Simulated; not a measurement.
# Soft modes of LaBi

LaBi in the cubic space group Pm3̄m, a = 3.981 Å. Frequencies computed with PBEsol by linear response on a 4 × 4 × 4 mesh of wavevectors (a plane-wave cutoff of 420 eV and 12 × 12 × 12 k-points), at the computed lattice constants.

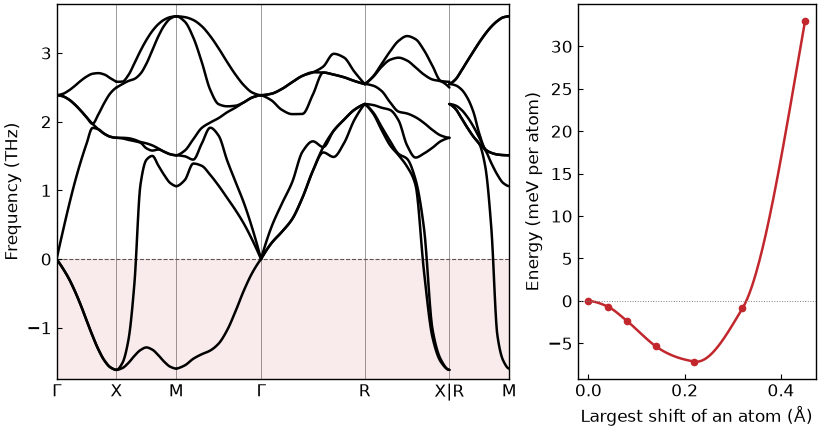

What lies below zero in the plot are imaginary frequencies. Two branches dip below zero; the softest mode has 1.61i THz, at X. In the harmonic approximation the energy therefore falls when the atoms are displaced along that mode, so this structure of LaBi isn't a minimum of the energy with PBEsol. In it La has 100 % of the kinetic energy. The right-hand panel shows the energy as the atoms are moved along this pattern in the fixed cell: it falls to −7.1 meV per atom at a shift of about 0.22 Å and then rises again, one side of a double well. Interpolated over the whole Brillouin zone, roughly 14 % of the modes are imaginary. Vibrations at finite temperature, which this calculation leaves out, can still hold such a structure together.

This is a hypothetical crystal: its structure was drawn up for calculations, not measured.

Cost of the run (DFPT phonons, PBEsol, LaBi, 2 atoms, k-mesh 12×12×12, cutoff 420 eV, q-mesh 4×4×4): 8.3 min of wall time on 4 threads of Arm Neoverse V2, shared host.
